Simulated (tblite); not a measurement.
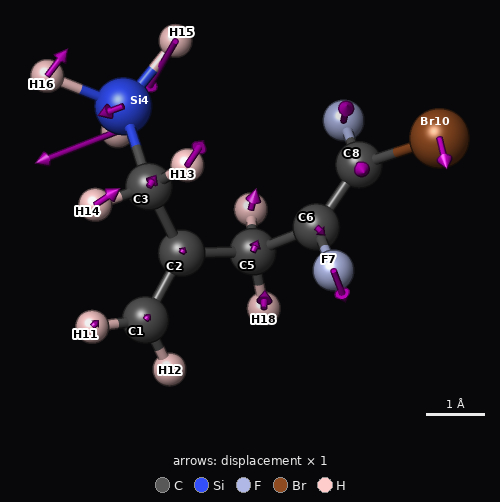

This is a relaxation of C$_{6}$H$_{9}$BrF$_{2}$Si. The starting structure is drawn; purple arrows show the displacements, at their true length. The two geometries are superimposed by the best rigid fit.

Style: ball-and-stick. Shown face on.

These are results of GFN2-xTB geometry optimisation, gas phase in tblite 0.8.0, not measurements. 

### Atoms of which element are displaced furthest, and by how much?

Hydrogen: up to 1.75 Å, against 1.12 Å for fluorine.

### Describe the change and its energy.

The energy falls by 0.445 eV in 189 geometry steps. The atom that moves furthest after the best rigid fit is an H atom (1.75 Å). By element the largest moves are H 1.75 Å, F 1.12 Å, Br 0.75 Å, C 0.55 Å, Si 0.53 Å. Some distances before and after: C–C 1.471 → 1.516 Å, C–Si 1.871 → 1.914 Å, C–F 1.372 → 1.338 Å, Br–C 1.921 → 1.887 Å. Bond angles that change, for instance: C–C–C 124.7° → 115.6°, F–C–Br 121.3° → 113.4°, C–C–C 117.5° → 123.6°. Among other motions, groups turn about C–Si by about 40°, C–C by about 25°.

Time and hardware: the GFN2-xTB geometry optimisation behind this (19 atoms in its input) took 3.5 s on one thread of Arm Neoverse N1, with a peak memory of 0.18 GiB. The host was shared with other jobs, which can slow a run.
